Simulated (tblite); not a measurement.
**HgI2 (SMILES [I][Hg][I]) at 3 levels**

We compute a comparison of 3 runs (GFN1-xTB, GFN2-xTB, IPEA1-xTB) of HgI2. 

The results are computed with tblite 0.8.0.

7 further runs of the same task are left out: 7 set aside as unsound or not needed.

### Step 1. The system as given

The species is HgI2 (3 atoms), meant as a singlet with charge 0. SMILES: `[I][Hg][I]`. The Hg1–I3 distance was set to 3.367 Å, away from the relaxed value.

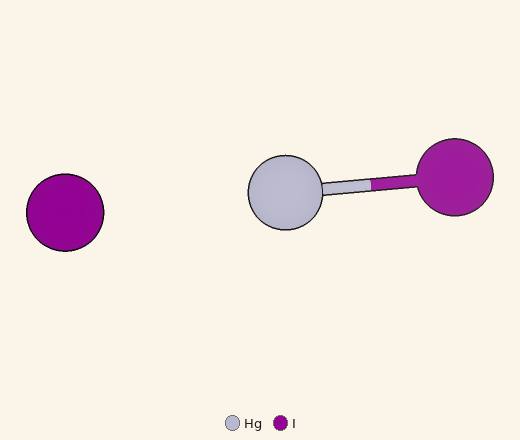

The structure, seen from a chosen angle (mercury light grey, iodine purple).

### Step 2. Energy and forces at GFN1-xTB (run 1)

The input, geom.xyz:

```xyz
3

Hg    -0.004942    -0.006300     0.777966
I     -0.022102    -0.027670     3.365476
I      0.016950     0.021260    -2.589350
```

The input, calc.py:

```python
import json
import numpy as np
from ase.io import read
from tblite.ase import TBLite
from ase.units import Hartree
from ase.units import Debye

atoms = read("geom.xyz")
start = atoms.get_positions()

atoms.calc = TBLite(method="GFN1-xTB", multiplicity=1, accuracy=0.1, verbosity=0)
print(f"Energy: {atoms.get_potential_energy() / Hartree:.6f} Eh")
print(f"Dipole: {np.linalg.norm(atoms.get_dipole_moment()) / Debye:.4f} D")
for a, q in zip(atoms, atoms.get_charges()):
    print(f"{a.symbol}{a.index + 1} {q:+.4f}")
print("Forces (eV/angstrom):")
for a, F in zip(atoms, atoms.get_forces()):
    print(f"{a.symbol:<2} {F[0]:11.6f} {F[1]:11.6f} {F[2]:11.6f}")
json.dump(dict(energy=atoms.get_potential_energy(), forces=atoms.get_forces().tolist(), dipole=atoms.get_dipole_moment().tolist(), charges=atoms.get_charges().tolist(),
               symbols=atoms.get_chemical_symbols(), start=start.tolist(), final=atoms.positions.tolist()), open("results.json", "w"))
```

Run with:

```sh
$ python calc.py
```

Standard output:

```text
Energy: -8.817787 Eh
Dipole: 2.1227 D
Hg1 +0.1070
I2 -0.0050
I3 -0.1020
Forces (eV/angstrom):
Hg    0.020582    0.025859   -3.154264
I    -0.005848   -0.007298    0.885273
I    -0.014734   -0.018561    2.268991
```

Run time: 0.86 s. Hardware: 1 thread of Intel Xeon at 2.70GHz, shared host.

### Step 3. Energy and gradient at GFN2-xTB (run 2)

The input, molecule.xyz:

```xyz
3
start geometry
Hg    -0.004942    -0.006300     0.777966
I     -0.022102    -0.027670     3.365476
I      0.016950     0.021260    -2.589350
```

The input, run.py:

```python
import json
import numpy as np
from tblite.interface import Calculator
from tblite.interface import symbols_to_numbers

symbols = list(map(str, np.loadtxt("molecule.xyz", skiprows=2, usecols=0, dtype=str, ndmin=1)))
numbers = np.array(symbols_to_numbers(symbols))
positions = np.loadtxt("molecule.xyz", skiprows=2, usecols=(1, 2, 3), ndmin=2) / 0.5291772

calculator = Calculator("GFN2-xTB", numbers, positions, charge=0, uhf=0)
calculator.set("verbosity", 0)
calculator.set("accuracy", 0.1)
res = calculator.singlepoint()

print(f"Energy: {res.get('energy') * 2625.4996:.8f} kJ/mol")
eps = np.atleast_2d(res.get("orbital-energies")) * 27.211386
occ = np.atleast_2d(res.get("orbital-occupations"))
filled = occ.sum(axis=0) if eps.shape[0] == 1 else occ[0]
homo = np.nonzero(filled > 0.5)[0].max()
print(f"HOMO {eps[0, homo]:.4f} eV")
if homo + 1 < eps.shape[1]:
    print(f"LUMO {eps[0, homo + 1]:.4f} eV, gap {eps[0, homo + 1] - eps[0, homo]:.4f} eV")
mu = res.get("dipole") * 2.541746
print(f"dipole: {np.linalg.norm(mu):.4f} D, components " + " ".join(f"{c:.4f}" for c in mu))
q = res.get("charges")
g = res.get("gradient")
print("atom     charge      dE/dx        dE/dy        dE/dz   (Eh/bohr)")
for i, s in enumerate(symbols):
    print(f"{s:<2}{i + 1:<3} {q[i]:9.4f} {g[i, 0]:12.7f} {g[i, 1]:12.7f} {g[i, 2]:12.7f}")
print(f"gradient norm {np.linalg.norm(g):.6f} Eh/bohr")
out = {k: np.asarray(res.get(k)).tolist() for k in ("energy", "gradient", "charges", "dipole", "orbital-energies", "orbital-occupations")}
out.update(symbols=symbols, positions=(positions * 0.529177210903).tolist())
json.dump(out, open("results.json", "w"))
```

Run with:

```sh
$ python run.py
```

Standard output:

```text
Energy: -22299.71884638 kJ/mol
HOMO -11.4113 eV
LUMO -9.8347 eV, gap 1.5766 eV
dipole: 1.7874 D, components -0.0111 -0.0144 1.7873
atom     charge      dE/dx        dE/dy        dE/dz   (Eh/bohr)
Hg1      0.1109   -0.0002354   -0.0002966    0.0362497
I 2      0.0301    0.0000526    0.0000661   -0.0080481
I 3     -0.1410    0.0001828    0.0002305   -0.0282016
gradient norm 0.046630 Eh/bohr
```

Wall time 0.18 s (1 thread of Intel Xeon at 2.70GHz, shared host).

### Step 4. Energy and gradient at IPEA1-xTB (run 3)

The input, job.py:

```python
import json
import numpy as np
from tblite.interface import Calculator
from tblite.interface import symbols_to_numbers

geometry = """
Hg    -0.004942    -0.006300     0.777966
I     -0.022102    -0.027670     3.365476
I      0.016950     0.021260    -2.589350
"""
lines = [l.split() for l in geometry.strip().splitlines()]
symbols = [l[0] for l in lines]
numbers = np.array(symbols_to_numbers(symbols))
positions = np.array([l[1:4] for l in lines], float) / 0.5291772

tb = Calculator("IPEA1-xTB", numbers, positions, charge=0, uhf=0)
tb.set("verbosity", 0)
tb.set("accuracy", 0.1)
tb.add("spin-polarization", 1.0)
sp = tb.singlepoint()

print(f"E(total): {sp.get('energy'):.8f} Eh")
eps = np.atleast_2d(sp.get("orbital-energies")) * 27.211386
occ = np.atleast_2d(sp.get("orbital-occupations"))
filled = occ.sum(axis=0) if eps.shape[0] == 1 else occ[0]
homo = np.nonzero(filled > 0.5)[0].max()
print("  MO   occupation   energy/eV")
for i in range(max(0, homo - 4), min(eps.shape[1], homo + 5)):
    print(f"{i + 1:4d} {filled[i]:10.4f} {eps[0, i]:12.4f}")
mu = sp.get("dipole") * 2.541746
print(f"dipole: {np.linalg.norm(mu):.4f} D, components " + " ".join(f"{c:.4f}" for c in mu))
q = sp.get("charges")
g = sp.get("gradient")
print("atom     charge      dE/dx        dE/dy        dE/dz   (Eh/bohr)")
for i, s in enumerate(symbols):
    print(f"{s:<2}{i + 1:<3} {q[i]:9.4f} {g[i, 0]:12.7f} {g[i, 1]:12.7f} {g[i, 2]:12.7f}")
print(f"gradient norm {np.linalg.norm(g):.6f} Eh/bohr")
out = {k: np.asarray(sp.get(k)).tolist() for k in ("energy", "gradient", "charges", "dipole", "orbital-energies", "orbital-occupations")}
out.update(symbols=symbols, positions=(positions * 0.529177210903).tolist())
json.dump(out, open("results.json", "w"))
```

Run with:

```sh
$ python job.py
```

Standard output:

```text
E(total): -8.79003004 Eh
  MO   occupation   energy/eV
   4     1.0000     -12.1989
   5     1.0000     -12.1989
   6     1.0000     -11.7703
   7     1.0000     -10.7859
   8     1.0000     -10.7859
   9     0.0000      -8.2396
  10     0.0000      -5.1177
  11     0.0000      -5.1177
  12     0.0000      -2.4538
dipole: 1.8354 D, components -0.0118 -0.0149 1.8353
atom     charge      dE/dx        dE/dy        dE/dz   (Eh/bohr)
Hg1      0.1032   -0.0004265   -0.0005362    0.0654278
I 2     -0.0045    0.0001013    0.0001264   -0.0153415
I 3     -0.0987    0.0003253    0.0004097   -0.0500863
gradient norm 0.083819 Eh/bohr
```

It took 0.33 s on 1 thread of Intel Xeon at 2.70GHz, shared host.

### Step 5. All runs side by side

```tsv
run	level	spin polarization	energy (Eh)	dipole moment (D)	largest force (eV/Å)	wall time
1	GFN1-xTB	–	-8.817787	2.12	3.154	0.86 s
2	GFN2-xTB	–	-8.493514	1.79	1.864	0.18 s
3	IPEA1-xTB	1	-8.790030	1.84	3.365	0.33 s
```

### Step 6. Outcome

```
                       quantity        value
            run 3: total energy  -8.79003 Eh
           run 3: dipole moment       1.84 D
             run 3: HOMO energy    -10.79 eV
             run 3: LUMO energy     -8.24 eV
           run 3: HOMO–LUMO gap      2.55 eV
run 3: largest force on an atom   3.365 eV/Å
```

**Reading.** The dipole moment (its size) runs from 1.79 D (GFN2-xTB) to 2.12 D (GFN1-xTB). Force-field and semi-empirical energies have zeros of their own, so their totals don't compare. All runs together took 1.4 s, the longest 0.86 s.
